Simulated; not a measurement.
# TaSe2 (1T sheet): Hubbard U and Hund's J by constrained RPA, part 2 of 2

How strongly is the local Coulomb interaction screened in TaSe2 (1T sheet)?

Non-magnetic PBE, then constrained RPA, plane waves, PAW.

So far. Step 3 (Constrained RPA: Ta t2g, bands v1 to c2, 6×6×1 mesh …): On the Ta t2g shell, screening brings the on-site interaction from 8.8 eV down to U = 1.57 eV.

**4. Constrained RPA: Ta t2g + anion p, bands v7 to c2, 6×6×1 mesh, medium accuracy**

Level of this step: constrained RPA on PBE, plane waves, PAW.

File input.yaml:

```yaml
crystal:
  lattice:
    - [0.0, 2.49597333, 2.49597333]
    - [2.49597333, -2.49597333, 0.0]
    - [17.28985399, 17.28985399, -17.28985399]
  atoms:
    - { symbol: Ta, position: [0.0, 0.0, 0.3184544851] }
    - { symbol: Se, position: [0.3333333333, 0.6666666667, 0.3729018193] }
    - { symbol: Se, position: [0.6666666667, 0.3333333333, 0.2640071508] }
  periodic: [true, true, false]
kpoints:
  mp_grid: { grid: [9, 9, 1] }
hamiltonian:
  xc: pbe
scf:
  occupations: { method: gaussian, width: 0.08 }
  n_extra_bands: 19
  max_iter: 150
  lower_state_search: "off"
output:
  crpa:
    kmesh: [6, 6, 1]
    target_bands: [v7, c2]
    projections:
      - { species: Ta, l: d, shell: 5, orbitals: [dxz, dyz, dxy] }
      - { species: Se, l: p, shell: 4 }
  local_orbitals:
    kmesh: [12, 12, 1]
    orbitals:
      - { species: Ta, l: d, shell: 5, orbitals: [dxz, dyz, dxy] }
      - { species: Se, l: p, shell: 4 }
    window: { bands: [v7, c2] }
    seedname: lo
```

Launch:

```sh
$ dft run input.yaml --threads 8 --pin off --max-ram 14745MiB --backend cpu --events-out ev --progress --plain --runs-dir out
```

Numbers of over 12 decimals in the logs are rounded to 6 here.

Log:

```text
[...]
Crystal: 3 atoms, lattice volume = 323.141 Å³
Basis set: ecut = 420 eV, 6299 PW (Γ)
Bands: 42, of which v1, the nominal top of the filled ones, is band 23 counted from 1 (22 counted from 0)
Symmetry: 12 space group operations
[...]
k-points: 12 of 81
[...]
SCF iter   1: F=—  HF=-20872.775379 eV  |F-HF|=—  |Δ(HF+E_count)|=         —  Δρ=8.98e-4  dr2=3.43e-3  ethr=1.77e-3  ⟨swp⟩=10.6  Hψ=3240  notcnv=0  defer=93
[...]
SCF iter   7: F=-20872.771658 eV  HF=-20872.771658 eV  |F-HF|=6.86e-9  |Δ(HF+E_count)|=   3.58e-8  Δρ=1.14e-6  dr2=1.09e-8  ethr=2.22e-10  ⟨swp⟩=20.1  Hψ=3970  notcnv=0
SCF 1 converged in 7 iterations: F = -20872.771658 eV  dr2 = 1.09e-8
[...]
cRPA screening: q 1/36
cRPA screening: q 2/36
cRPA screening: q 6/36 (q-point 3)
cRPA screening: q 10/36 (q-point 4)
cRPA screening: q 12/36 (q-point 8)
cRPA screening: q 14/36 (q-point 9)
cRPA screening: q 18/36 (q-point 10)
cRPA screening: q 22/36 (q-point 11)
cRPA screening: q 26/36 (q-point 12)
cRPA screening: q 28/36 (q-point 15)
cRPA screening: q 30/36 (q-point 16)
cRPA screening: q 34/36 (q-point 17)
cRPA screening: q 36/36 (q-point 22)
SCF converged after 7 iterations
Free energy (F): -20872.771658 eV
[...]
Internal energy: -20872.763798 eV  (E = F + TS)
E sigma→0 (E₀):  -20872.767728 eV
Entropy (-TS):   -0.007860 eV (-2.620 meV/atom)
Fermi energy:    -4.732985 eV
[...]
--- Band table (eV; the first three rows and the last of 12) ---
  k-point 0: bands = [... 19 lower, -7.0296, -4.9254, -4.9254, -4.5952, -4.5952, -4.4582, -0.9357, -0.7844, ... 15 higher]
  k-point 1: bands = [... 19 lower, -6.6475, -6.2969, -5.6399, -4.6497, -3.8781, -3.8535, -1.4852, -0.8658, ... 15 higher]
  k-point 2: bands = [... 19 lower, -7.7659, -6.5055, -6.2167, -5.0593, -3.3519, -3.2893, -1.7498, -0.8586, ... 15 higher]
  k-point 11: bands = [... 19 lower, -7.9939, -7.9939, -7.9542, -3.5316, -3.2320, -3.2320, -0.8117, -0.8117, ... 15 higher]
  the weakly bound empty levels are not read free of the cell's end (no_gap_told)
[...]
χ-basis size per q: N_G = 1150..1178
[...]
Each shell's averages of U are screened by what lies outside the whole window alone: parameters of one model of all the shells.
    Site 0, 5D, 3 of 5 d orbitals (Wannier functions 1, 2, 3; wannier90's mr 2, 3, 5):
      screened: U = 4.3499 eV, U' = 3.6178 eV, J = 0.3433 eV
      screened, to within: U = 1.1e-2 eV, U' = 1.1e-2 eV, J = 6.4e-4 eV
      bare: V = 11.5002 eV, V' = 10.5171 eV, J = 0.4605 eV
    Site 1, 4P, 3 of 3 p orbitals (Wannier functions 4, 5, 6; wannier90's mr 1, 2, 3):
      screened: U = 4.5984 eV, U' = 3.6937 eV, J = 0.3332 eV
      screened, to within: U = 1.2e-2 eV, U' = 1.2e-2 eV, J = 1.1e-3 eV
      bare: V = 10.7114 eV, V' = 9.2141 eV, J = 0.5317 eV
    Site 2, 4P, 3 of 3 p orbitals (Wannier functions 7, 8, 9; wannier90's mr 1, 2, 3):
      screened: U = 4.5984 eV, U' = 3.6937 eV, J = 0.3332 eV
      screened, to within: U = 1.2e-2 eV, U' = 1.2e-2 eV, J = 1.1e-3 eV
      bare: V = 10.7114 eV, V' = 9.2141 eV, J = 0.5317 eV
[...]
```

Elapsed: 5.1 min, on 8 threads of Arm Neoverse V2, shared host; peak memory 3 GiB; 38 min of CPU time.

Numbers from this step:

```yaml
u: 4.350 eV
u_prime_inter_orbital: 3.618 eV
j: 0.3433 eV
bare_v: 11.50 eV
bare_j: 0.4605 eV
stated_bound_on_u: 0.01086 eV
u_over_bare_v: 0.3782
electrons_in_the_window: 13.00
head_of_the_constrained_inverse_dielectric_matrix: 0.6912
least_eigenvalue_of_the_projection_s_overlap: 0.4343
target_functions: 9
bands_in_the_sums: 50
r_m_s_miss_of_the_model_bands: 0.001763 eV
width_of_the_target_bands: 8.741 eV
weight_of_the_projected_orbitals_in_the_window: 0.9407
```

On the Ta t2g shell, screening brings the on-site interaction from 11.5 eV down to U = 4.35 eV.

Kanamori averages over each shell's functions. Crpa shells, by row:

| site | element | shell | orbitals | U (eV) | U' (eV) | J (eV) | bare V (eV) | bare V' (eV) | bare J (eV) | bound on U (eV) |
| --- | --- | --- | --- | --- | --- | --- | --- | --- | --- | --- |
| 1 | Ta | 5D | 3 | 4.35 | 3.618 | 0.3433 | 11.5 | 10.52 | 0.4605 | 0.01086 |
| 2 | Se | 4P | 3 | 4.598 | 3.694 | 0.3332 | 10.71 | 9.214 | 0.5317 | 0.01169 |
| 3 | Se | 4P | 3 | 4.598 | 3.694 | 0.3332 | 10.71 | 9.214 | 0.5317 | 0.01169 |

Density-density elements U_iijj, eV. U matrix, by row:

| orbital | Ta1 dxz | Ta1 dyz | Ta1 dxy | Se2 pz | Se2 px | Se2 py | Se3 pz | Se3 px | Se3 py |
| --- | --- | --- | --- | --- | --- | --- | --- | --- | --- |
| Ta1 dxz | 4.35 | 3.618 | 3.618 | 2.217 | 2.69 | 2.16 | 2.69 | 2.217 | 2.16 |
| Ta1 dyz | 3.618 | 4.35 | 3.618 | 2.014 | 2.355 | 2.014 | 2.69 | 2.16 | 2.217 |
| Ta1 dxy | 3.618 | 3.618 | 4.35 | 2.16 | 2.69 | 2.217 | 2.355 | 2.014 | 2.014 |
| Se2 pz | 2.217 | 2.014 | 2.16 | 4.598 | 3.694 | 3.694 | 1.907 | 1.976 | 1.807 |
| Se2 px | 2.69 | 2.355 | 2.69 | 3.694 | 4.598 | 3.694 | 1.976 | 1.907 | 1.807 |
| Se2 py | 2.16 | 2.014 | 2.217 | 3.694 | 3.694 | 4.598 | 1.807 | 1.807 | 1.713 |
| Se3 pz | 2.69 | 2.69 | 2.355 | 1.907 | 1.976 | 1.807 | 4.598 | 3.694 | 3.694 |
| Se3 px | 2.217 | 2.16 | 2.014 | 1.976 | 1.907 | 1.807 | 3.694 | 4.598 | 3.694 |
| Se3 py | 2.16 | 2.217 | 2.014 | 1.807 | 1.807 | 1.713 | 3.694 | 3.694 | 4.598 |

Exchange elements U_ijji, eV. J matrix, by row:

| orbital | Ta1 dxz | Ta1 dyz | Ta1 dxy | Se2 pz | Se2 px | Se2 py | Se3 pz | Se3 px | Se3 py |
| --- | --- | --- | --- | --- | --- | --- | --- | --- | --- |
| Ta1 dxz | - | 0.343 | 0.343 | 0.041 | 0.157 | 0.009 | 0.157 | 0.041 | 0.009 |
| Ta1 dyz | 0.343 | - | 0.343 | 0.004 | 0.035 | 0.004 | 0.157 | 0.009 | 0.041 |
| Ta1 dxy | 0.343 | 0.343 | - | 0.009 | 0.157 | 0.041 | 0.035 | 0.004 | 0.004 |
| Se2 pz | 0.041 | 0.004 | 0.009 | - | 0.333 | 0.333 | 0.003 | 0.009 | 0.001 |
| Se2 px | 0.157 | 0.035 | 0.157 | 0.333 | - | 0.333 | 0.009 | 0.003 | 0.001 |
| Se2 py | 0.009 | 0.004 | 0.041 | 0.333 | 0.333 | - | 0.001 | 0.001 | 0 |
| Se3 pz | 0.157 | 0.157 | 0.035 | 0.003 | 0.009 | 0.001 | - | 0.333 | 0.333 |
| Se3 px | 0.041 | 0.009 | 0.004 | 0.009 | 0.003 | 0.001 | 0.333 | - | 0.333 |
| Se3 py | 0.009 | 0.041 | 0.004 | 0.001 | 0.001 | 0 | 0.333 | 0.333 | - |

Projected local orbitals of the target window. The electronic bands at the labelled points (eV, zero at the Fermi level; # counts the bands kept):

| point | #3 | #4 | #5 | #6 | #7 | #8 | #9 |
| --- | --- | --- | --- | --- | --- | --- | --- |
| Γ | -3.19 | -2.30 | -0.19 | -0.19 | 0.14 | 0.14 | 0.27 |
| M | -3.88 | -3.31 | -2.56 | -1.56 | -0.97 | 2.02 | 2.50 |
| K | -4.76 | -3.26 | -3.26 | -3.22 | 1.20 | 1.50 | 1.50 |
| Γ | -3.19 | -2.30 | -0.19 | -0.19 | 0.14 | 0.14 | 0.27 |

The same for Kohn-Sham, solved directly:

| point | #3 | #4 | #5 | #6 | #7 | #8 | #9 |
| --- | --- | --- | --- | --- | --- | --- | --- |
| Γ | -3.19 | -2.30 | -0.19 | -0.19 | 0.14 | 0.14 | 0.27 |
| M | -3.88 | -3.31 | -2.56 | -1.56 | -0.97 | 2.02 | 2.50 |
| K | -4.76 | -3.26 | -3.26 | -3.22 | 1.20 | 1.50 | 1.50 |
| Γ | -3.19 | -2.30 | -0.19 | -0.19 | 0.14 | 0.14 | 0.27 |

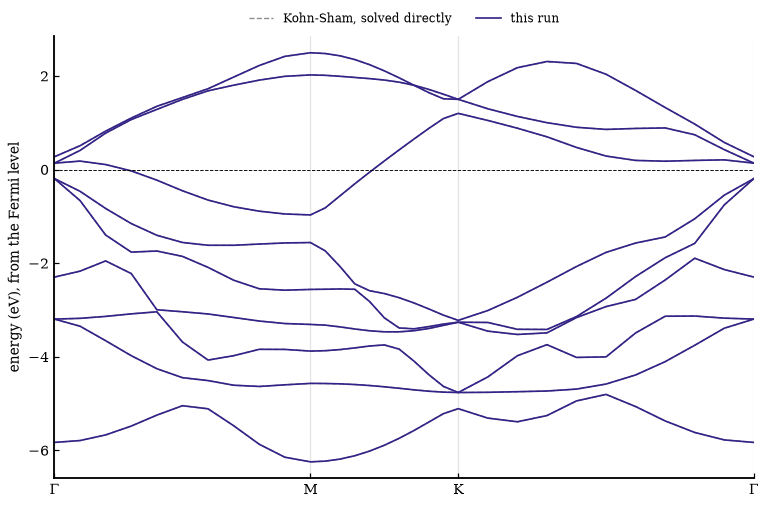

Electronic bands along the path; dashed: Kohn-Sham, solved directly.

Onsite levels, by row:

| orbital | level less Fermi level (eV) |
| --- | --- |
| Ta1 dxz | -0.0723 |
| Ta1 dyz | -0.0723 |
| Ta1 dxy | -0.0723 |
| Se2 pz | -2.969 |
| Se2 px | -2.969 |
| Se2 py | -2.969 |
| Se3 pz | -2.969 |
| Se3 px | -2.969 |
| Se3 py | -2.969 |

Largest distinct elements between sites. Hoppings, by row:

| from | to | cell | distance (Å) | t (eV) |
| --- | --- | --- | --- | --- |
| Se3 px | Ta1 dxz | 0 0 0 | 2.61 | -1.029 |
| Se2 py | Se3 py | -1 1 0 | 5.22 | 0.8256 |
| Ta1 dxy | Ta1 dxy | 0 -1 0 | 3.53 | -0.7222 |
| Se3 py | Se3 py | -1 0 0 | 3.53 | 0.2677 |
| Se3 pz | Se3 py | -1 0 0 | 3.53 | 0.2669 |
| Se2 py | Se3 py | -1 0 0 | 3.845 | 0.232 |
| Se2 pz | Se2 py | -1 0 0 | 3.53 | 0.2173 |
| Ta1 dyz | Ta1 dyz | 0 1 0 | 3.53 | 0.1895 |
| Se2 px | Se3 px | 1 1 0 | 5.22 | -0.1109 |
| Ta1 dxy | Ta1 dxy | 0 2 0 | 7.06 | 0.1039 |
| Ta1 dxz | Se2 py | -1 -2 0 | 4.39 | 0.0933 |
| Se3 pz | Se3 pz | 0 -1 0 | 3.53 | -0.0835 |

**5. The windows together**

Times are wall times on 8 threads of Arm Neoverse V2, shared host, good to a factor of about two.

| target | bands | functions | width (eV) | bare V (eV) | U (eV) | U′ (eV) | J (eV) | U/V | time |
| --- | --- | --- | --- | --- | --- | --- | --- | --- | --- |
| Ta t2g | v1–c2 | 3 | 3.46 | 8.77 | 1.57 | 1.12 | 0.21 | 0.18 | 89 s |
| Ta t2g + anion p | v7–c2 | 9 | 8.74 | 11.50 | 4.35 | 3.62 | 0.34 | 0.38 | 5.1 min |

**6. Summary of results**

```
Ta t2g           : U 1.57 eV, U′ 1.12 eV, J 0.21 eV, bare V 8.8 eV
Ta t2g + anion p : U 4.35 eV, U′ 3.62 eV, J 0.34 eV, bare V 11.5 eV
method           : constrained RPA on non-magnetic PBE, 6×6×1 mesh, static; search for lower states off
```

What this shows: For Ta t2g, screening cuts the on-site interaction from 8.77 eV to 1.57 eV. U − 2J differs from U′ by +0.04 eV, so the Kanamori relation holds well. U is 0.45 times the width of the target bands. With the window Ta t2g + anion p U becomes 4.35 eV and the bare V 11.50 eV, so U/V goes from 0.18 to 0.38. The parent state is non-magnetic and the interaction static (zero frequency); U depends on the window and the orbitals, so it belongs to this model alone. The bands cross the Fermi level under this constraint, which need not be the crystal's state: magnetic order, correlation or a lattice distortion may open a gap. Spin-orbit coupling, which is strong for atoms this heavy, is left out. A window that holds the anion p bands defines a model with explicit ligands; its U belongs to that model and is not the U of DFT+U.

[Paths, hosts, dates, memory and timing lines, banners, echoed tables and standing remarks are left out of the program output.]

[Logs are printed without paths, hosts, clocks, repeated set-up lines and the standing remarks that a program may print on its own settings, such as how far it seeks lower states.]

[Runs of the session that timed out or met a known fault of the program may be left out.]

[Hosts, paths, dates, database ids (printed as entryN), source tags and the programs' standing remarks are cut or masked in the printed files.]
